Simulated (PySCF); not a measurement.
Run report: C₂H₆F₃InO, geometry relaxation (part 2 of 2)

C₂H₆F₃InO (In(OMe2)F3); PBE0-D3(BJ)/def2-SVP geometry optimisation, gas phase (PySCF 2.14.0). It belongs to a series of runs on one base structure; here: donor: NH3 to OMe2.

Geometry of the input (Å):
```
In 0.2776  -0.4544  -1.9172
O  0.2074  -0.3958  0.3631
C  -1.1542  -0.4761  0.8626
C  1.0461  0.7337  0.8706
H  -1.5736  -1.3499  0.3818
H  -1.6819  0.4478  0.6542
H  -1.0196  -0.6252  1.9731
H  0.4854  1.6865  0.6391
H  1.0562  0.6334  2.0227
H  1.9169  0.7096  0.4305
F  2.1309  -0.3070  -2.1617
F  -0.7481  1.3317  -1.8815
F  -0.9124  -1.9863  -2.2149
```

Trajectory as extended XYZ, continued:
```
13
Properties=species:S:1:pos:R:3:forces:R:3 step=15 energy=-17523.44965
In    0.1775   -0.0073   -2.0093   -0.0399   0.0897  -0.0063
O     0.0626   -0.1758    0.2044    0.0384   0.0768   0.0592
C    -1.1482   -0.5527    0.8382    0.0021  -0.0154  -0.0159
C     1.0154    0.5044    1.0118   -0.0374  -0.0576  -0.0418
H    -1.6878   -1.1932    0.1280    0.0001   0.0054  -0.0001
H    -1.7503    0.3369    1.0866    0.0035  -0.0092   0.0021
H    -0.9275   -1.1212    1.7547    0.0038  -0.0278   0.0001
H     0.5701    1.4102    1.4532    0.0181   0.0412  -0.0369
H     1.3627   -0.1653    1.8141    0.0119  -0.0067   0.0047
H     1.8542    0.7604    0.3495   -0.0258  -0.0138   0.0455
F     2.1266    0.1767   -1.9556   -0.0193  -0.0080  -0.0217
F    -0.8193    1.6433   -2.3400    0.0399  -0.0838   0.0144
F    -0.8055   -1.6683   -2.3133    0.0047   0.0092  -0.0032
13
Properties=species:S:1:pos:R:3:forces:R:3 step=16 energy=-17523.45345
In    0.1230    0.1054   -2.0101   -0.0692   0.0806  -0.0522
O     0.0568   -0.1446    0.1951    0.0681   0.0939   0.0607
C    -1.1304   -0.5912    0.8304    0.0466  -0.0035  -0.0046
C     1.0437    0.4542    1.0272   -0.0768  -0.0731  -0.0653
H    -1.6857   -1.1713    0.0814   -0.0011   0.0084   0.0036
H    -1.7287    0.2665    1.1790   -0.0070  -0.0151   0.0062
H    -0.8735   -1.2394    1.6823   -0.0042  -0.0255   0.0053
H     0.6235    1.3240    1.5566    0.0248   0.0561  -0.0444
H     1.4010   -0.2837    1.7628    0.0253  -0.0098  -0.0119
H     1.8691    0.7530    0.3640   -0.0618  -0.0269   0.0693
F     2.0730    0.2667   -2.0197    0.0033   0.0018   0.0113
F    -0.8747    1.7621   -2.3111    0.0559  -0.1113   0.0195
F    -0.8663   -1.5539   -2.3157   -0.0040   0.0244   0.0026
13
Properties=species:S:1:pos:R:3:forces:R:3 step=17 energy=-17523.45688
In    0.0692    0.2257   -2.0064   -0.0343   0.0133  -0.0700
O     0.0439   -0.1001    0.1880    0.0123   0.0835   0.0820
C    -1.1101   -0.6292    0.8214    0.0322  -0.0421  -0.0126
C     1.0665    0.4000    1.0375   -0.0210  -0.0233  -0.0585
H    -1.6894   -1.1362    0.0384   -0.0064   0.0078   0.0101
H    -1.7015    0.1762    1.2864   -0.0009  -0.0062   0.0039
H    -0.8095   -1.3624    1.5859   -0.0048  -0.0132   0.0016
H     0.6838    1.2272    1.6569    0.0177   0.0380  -0.0335
H     1.4331   -0.4083    1.6905    0.0160  -0.0009  -0.0179
H     1.8775    0.7429    0.3788   -0.0439  -0.0261   0.0565
F     2.0197    0.3682   -2.0441    0.0178   0.0075   0.0189
F    -0.9307    1.8784   -2.3006    0.0321  -0.0620   0.0238
F    -0.9218   -1.4344   -2.3104   -0.0170   0.0237  -0.0042
13
Properties=species:S:1:pos:R:3:forces:R:3 step=18 energy=-17523.46011
In    0.0306    0.2937   -2.0006    0.0100  -0.0779  -0.0322
O     0.0361   -0.0721    0.1928   -0.0721   0.0285  -0.0121
C    -1.0917   -0.6621    0.8211    0.0557  -0.0431   0.0023
C     1.0807    0.3808    1.0366    0.0193   0.0223   0.0089
H    -1.6899   -1.1194    0.0221   -0.0042   0.0129   0.0009
H    -1.6766    0.0978    1.3636   -0.0004   0.0030   0.0079
H    -0.7588   -1.4479    1.5178   -0.0036   0.0071   0.0033
H     0.7334    1.2083    1.6767   -0.0006  -0.0034  -0.0038
H     1.4405   -0.4508    1.6638   -0.0023   0.0080  -0.0029
H     1.8901    0.7187    0.3764   -0.0011  -0.0094  -0.0003
F     1.9815    0.4143   -2.0649    0.0213   0.0083   0.0231
F    -0.9693    1.9438   -2.2765   -0.0088   0.0292   0.0063
F    -0.9761   -1.3572   -2.3067   -0.0132   0.0147  -0.0015
13
Properties=species:S:1:pos:R:3:forces:R:3 step=19 energy=-17523.46135
In    0.0485    0.2473   -2.0080    0.0307  -0.0822   0.0005
O     0.0353   -0.0806    0.1939   -0.0687   0.0092  -0.0400
C    -1.0940   -0.6557    0.8316    0.0383  -0.0347   0.0038
C     1.0674    0.4117    1.0297    0.0321   0.0377   0.0333
H    -1.6887   -1.1328    0.0419   -0.0066   0.0079  -0.0053
H    -1.6832    0.1167    1.3513    0.0002   0.0028   0.0074
H    -0.7645   -1.4233    1.5501    0.0000   0.0110  -0.0008
H     0.7158    1.2757    1.6174   -0.0102  -0.0214   0.0112
H     1.4151   -0.3867    1.7047   -0.0136   0.0079   0.0060
H     1.8882    0.7112    0.3668    0.0240   0.0009  -0.0312
F     2.0011    0.3644   -2.0483    0.0042   0.0066   0.0116
F    -0.9455    1.8980   -2.2939   -0.0223   0.0554  -0.0006
F    -0.9648   -1.3980   -2.3152   -0.0080  -0.0011   0.0041
13
Properties=species:S:1:pos:R:3:forces:R:3 step=20 energy=-17523.46223
In    0.0428    0.2502   -2.0100    0.0313  -0.0472   0.0021
O     0.0266   -0.0713    0.1907   -0.0378   0.0129   0.0105
C    -1.0869   -0.6641    0.8375   -0.0140  -0.0307  -0.0153
C     1.0649    0.4166    1.0223    0.0448   0.0345   0.0153
H    -1.6920   -1.1317    0.0499   -0.0077  -0.0011   0.0033
H    -1.6732    0.0958    1.3790    0.0049   0.0034   0.0040
H    -0.7412   -1.4399    1.5392    0.0033   0.0036  -0.0044
H     0.7178    1.2777    1.6165   -0.0130  -0.0179   0.0090
H     1.4155   -0.3855    1.6912   -0.0106   0.0036   0.0083
H     1.8817    0.7166    0.3548    0.0254   0.0095  -0.0271
F     1.9967    0.3680   -2.0288   -0.0085   0.0019  -0.0054
F    -0.9434    1.9051   -2.3037   -0.0158   0.0400   0.0016
F    -0.9786   -1.3895   -2.3164   -0.0023  -0.0125  -0.0017
13
Properties=species:S:1:pos:R:3:forces:R:3 step=21 energy=-17523.46282
In    0.0395    0.2339   -2.0112    0.0008  -0.0020   0.0030
O     0.0238   -0.0697    0.1913   -0.0043   0.0121   0.0029
C    -1.0811   -0.6706    0.8451   -0.0118   0.0008  -0.0011
C     1.0635    0.4346    1.0140   -0.0015  -0.0001   0.0060
H    -1.6920   -1.1380    0.0618    0.0036  -0.0031   0.0023
H    -1.6663    0.0851    1.3940    0.0041  -0.0005   0.0023
H    -0.7256   -1.4462    1.5419    0.0036  -0.0048  -0.0020
H     0.7131    1.3033    1.5946   -0.0045  -0.0038   0.0049
H     1.4134   -0.3558    1.6970    0.0015   0.0012   0.0027
H     1.8796    0.7236    0.3398    0.0059   0.0098  -0.0093
F     1.9933    0.3557   -2.0283   -0.0070  -0.0039  -0.0107
F    -0.9417    1.8941   -2.3043    0.0009   0.0048   0.0011
F    -0.9889   -1.4021   -2.3135    0.0087  -0.0108  -0.0021
13
Properties=species:S:1:pos:R:3:forces:R:3 step=22 energy=-17523.46323
In    0.0312    0.2389   -2.0118   -0.0097   0.0108   0.0010
O     0.0199   -0.0628    0.1913    0.0109   0.0128   0.0114
C    -1.0749   -0.6787    0.8481   -0.0100   0.0083   0.0011
C     1.0635    0.4388    1.0120   -0.0135  -0.0100  -0.0100
H    -1.6914   -1.1394    0.0652    0.0041  -0.0036   0.0018
H    -1.6581    0.0667    1.4130    0.0025  -0.0034  -0.0003
H    -0.7079   -1.4612    1.5311    0.0020  -0.0062  -0.0022
H     0.7119    1.2998    1.6030    0.0003   0.0044   0.0001
H     1.4198   -0.3559    1.6867    0.0066   0.0005  -0.0049
H     1.8744    0.7366    0.3347   -0.0044   0.0075   0.0057
F     1.9849    0.3610   -2.0341   -0.0045  -0.0051  -0.0079
F    -0.9458    1.9022   -2.3063    0.0047  -0.0119   0.0054
F    -0.9970   -1.3982   -2.3109    0.0109  -0.0042  -0.0013
13
Properties=species:S:1:pos:R:3:forces:R:3 step=23 energy=-17523.46380
In    0.0055    0.2580   -2.0105   -0.0225   0.0323  -0.0058
O     0.0106   -0.0439    0.1925    0.0287   0.0151   0.0170
C    -1.0575   -0.7005    0.8544   -0.0026   0.0124   0.0061
C     1.0659    0.4466    1.0061   -0.0236  -0.0159  -0.0254
H    -1.6885   -1.1418    0.0721    0.0034  -0.0030   0.0011
H    -1.6340    0.0152    1.4628   -0.0017  -0.0061  -0.0033
H    -0.6609   -1.5024    1.4971    0.0000  -0.0061   0.0005
H     0.7151    1.2841    1.6302    0.0036   0.0136  -0.0075
H     1.4444   -0.3627    1.6508    0.0145  -0.0022  -0.0132
H     1.8600    0.7737    0.3212   -0.0213  -0.0017   0.0263
F     1.9584    0.3842   -2.0495    0.0037  -0.0045  -0.0021
F    -0.9720    1.9222   -2.3033    0.0112  -0.0337   0.0089
F    -1.0163   -1.3847   -2.3014    0.0064  -0.0002  -0.0026
13
Properties=species:S:1:pos:R:3:forces:R:3 step=24 energy=-17523.46383
In   -0.0173    0.2712   -2.0095   -0.0226   0.0246  -0.0059
O     0.0021   -0.0277    0.1945    0.0244   0.0122   0.0118
C    -1.0404   -0.7199    0.8613    0.0041   0.0063   0.0056
C     1.0664    0.4573    0.9993   -0.0198  -0.0125  -0.0220
H    -1.6837   -1.1481    0.0818    0.0029  -0.0014  -0.0004
H    -1.6116   -0.0312    1.5046   -0.0038  -0.0051  -0.0043
H    -0.6172   -1.5350    1.4698   -0.0002  -0.0028   0.0025
H     0.7156    1.2732    1.6515    0.0037   0.0129  -0.0082
H     1.4699   -0.3621    1.6155    0.0126  -0.0007  -0.0140
H     1.8427    0.8134    0.3084   -0.0211  -0.0063   0.0281
F     1.9348    0.4036   -2.0614    0.0059  -0.0028   0.0015
F    -1.0008    1.9319   -2.2997    0.0090  -0.0309   0.0061
F    -1.0299   -1.3787   -2.2940    0.0049   0.0066  -0.0008
13
Properties=species:S:1:pos:R:3:forces:R:3 step=25 energy=-17523.46377
In   -0.0269    0.2681   -2.0100   -0.0062   0.0127   0.0003
O    -0.0017   -0.0205    0.1959    0.0101   0.0073  -0.0004
C    -1.0302   -0.7297    0.8667    0.0087  -0.0004   0.0034
C     1.0631    0.4719    0.9947   -0.0112  -0.0075  -0.0068
H    -1.6758   -1.1592    0.0900    0.0026  -0.0007  -0.0017
H    -1.6032   -0.0527    1.5206   -0.0036  -0.0025  -0.0028
H    -0.5926   -1.5453    1.4645    0.0004   0.0009   0.0031
H     0.7081    1.2788    1.6558    0.0012   0.0055  -0.0034
H     1.4846   -0.3468    1.5996    0.0052   0.0002  -0.0060
H     1.8286    0.8436    0.3009   -0.0102  -0.0040   0.0120
F     1.9250    0.4050   -2.0670    0.0029   0.0006   0.0022
F    -1.0181    1.9229   -2.3003    0.0023  -0.0134   0.0005
F    -1.0301   -1.3881   -2.2893   -0.0022   0.0014  -0.0005
13
Properties=species:S:1:pos:R:3:forces:R:3 step=26 energy=-17523.46369
In   -0.0309    0.2673   -2.0103    0.0040  -0.0039   0.0020
O    -0.0032   -0.0171    0.1963   -0.0015   0.0018  -0.0014
C    -1.0246   -0.7350    0.8686    0.0016  -0.0074  -0.0026
C     1.0603    0.4789    0.9933    0.0035   0.0012   0.0016
H    -1.6685   -1.1684    0.0926    0.0011  -0.0017  -0.0011
H    -1.6016   -0.0633    1.5243   -0.0022  -0.0003  -0.0011
H    -0.5796   -1.5480    1.4645    0.0010   0.0023   0.0022
H     0.7025    1.2802    1.6597   -0.0012  -0.0010   0.0007
H     1.4920   -0.3398    1.5912   -0.0015   0.0008   0.0010
H     1.8204    0.8600    0.2994    0.0012   0.0011  -0.0014
F     1.9209    0.4078   -2.0679   -0.0008   0.0024   0.0016
F    -1.0280    1.9176   -2.3014   -0.0032   0.0021  -0.0028
F    -1.0291   -1.3923   -2.2879   -0.0022   0.0025   0.0012
13
Properties=species:S:1:pos:R:3:forces:R:3 step=27 energy=-17523.46368
In   -0.0321    0.2675   -2.0100    0.0082  -0.0045   0.0022
O    -0.0035   -0.0159    0.1965   -0.0051  -0.0001  -0.0022
C    -1.0220   -0.7384    0.8683   -0.0003  -0.0074  -0.0023
C     1.0589    0.4824    0.9933    0.0055   0.0024   0.0052
H    -1.6631   -1.1752    0.0920    0.0014  -0.0018  -0.0009
H    -1.6031   -0.0693    1.5232   -0.0009   0.0004  -0.0007
H    -0.5737   -1.5488    1.4652    0.0011   0.0021   0.0012
H     0.6989    1.2814    1.6614   -0.0019  -0.0028   0.0019
H     1.4945   -0.3358    1.5889   -0.0034   0.0009   0.0034
H     1.8168    0.8676    0.2997    0.0044   0.0027  -0.0062
F     1.9195    0.4098   -2.0673   -0.0016   0.0030   0.0008
F    -1.0318    1.9157   -2.3022   -0.0040   0.0065  -0.0031
F    -1.0288   -1.3931   -2.2868   -0.0036  -0.0012   0.0007
```

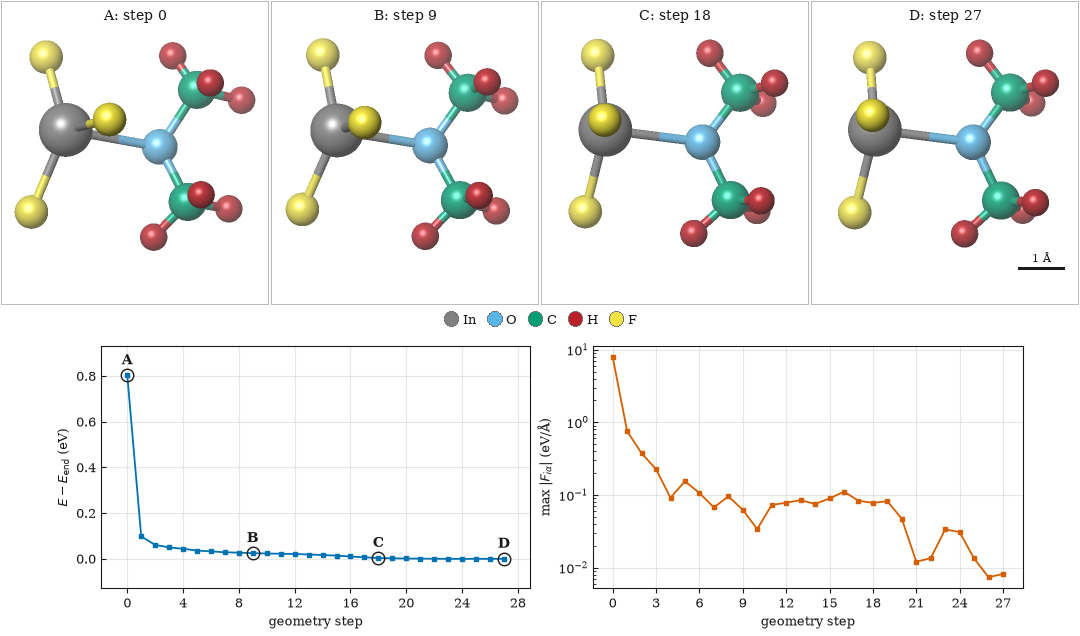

**Figure 1.** Frames of the relaxation (ball-and-stick view, seen at a tilt) above the curves, on which the letters mark them (steps are counted from 0).

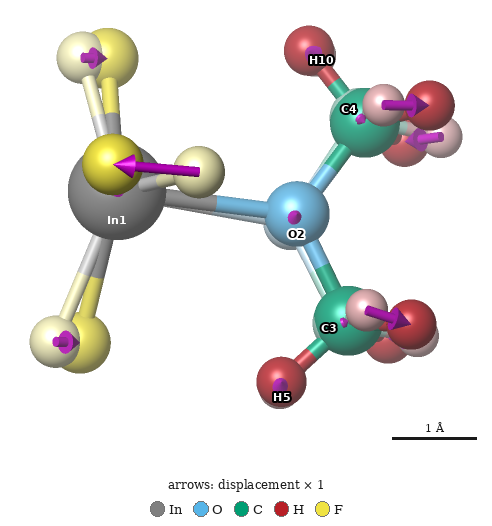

**Figure 2.** Start (faint) and end (solid) with the displacements as pink arrows, at true length (ball-and-stick view, seen at a tilt). The two geometries are laid on each other by the best rigid fit. After 27 geometry steps the energy has fallen by 0.803 eV. Largest force component: 7.9 eV/Å at the start, 0.0082 eV/Å at the end. The largest move after the best rigid fit is that of F12, 1.06 Å. Largest moves by element: F 1.06 Å, H 0.61 Å, O 0.53 Å, C 0.11 Å, In 0.11 Å. Among the contacts that change: C4–H10 0.976 → 1.097 Å, In1–F12 2.060 → 1.950 Å, In1–F11 1.875 → 1.958 Å, O2–C4 1.496 → 1.418 Å. Among the angles that change: O2–In1–F12 86.9° → 105.2°, In1–O2–C4 109.9° → 121.5°, In1–O2–C3 111.8° → 121.7°. (Atoms are counted from 1 in the order of the input.)

Key numbers:

| quantity | value |
| --- | --- |
| outcome | converged |
| total energy | −643.975418 hartree |
| dipole moment | 5.30 D |
| point group | C1 |
| wall time | 4.3 min |
| peak memory | 0.6 GiB |

Hardware: one thread of Arm Neoverse V2. The host was shared with other jobs.
